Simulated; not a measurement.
System: the neptunium ion Np⁸²⁺, configuration [Ne] 3s1 (high spin). The calculation used the in-house radial solver at this level: non-relativistic Kohn-Sham, PBE, spin-polarised, spherical densities, point nucleus.

Wanted: the number of electrons inside radius r (solid) and the radial density 4πr²ρ (dashed).

The count levels off at 11 electrons. Half of them lie within 0.0514 bohr, 90 % within 0.114 bohr and 99 % within 0.220 bohr. The radial density has a minimum at 0.0231 bohr, where the count stands at 2.1; this parts the shells that the density resolves.

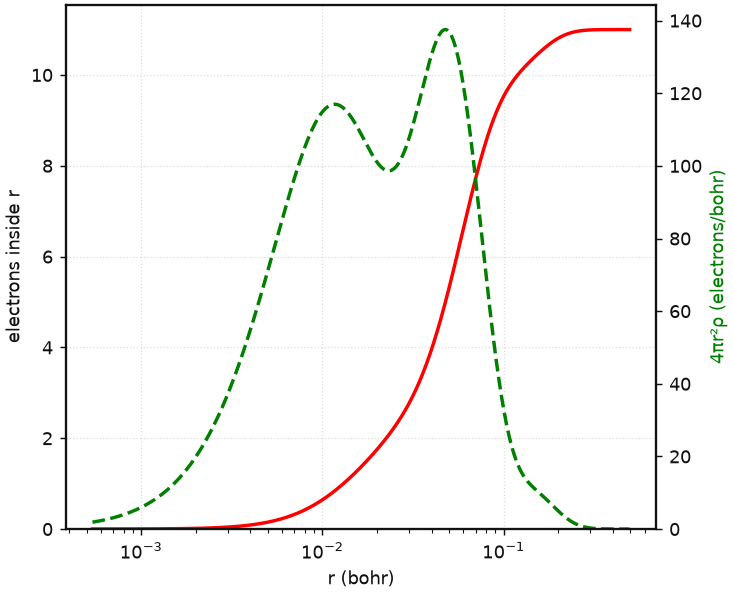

The run behind this needed 0.15 s (wall time) on one thread (processor not recorded).
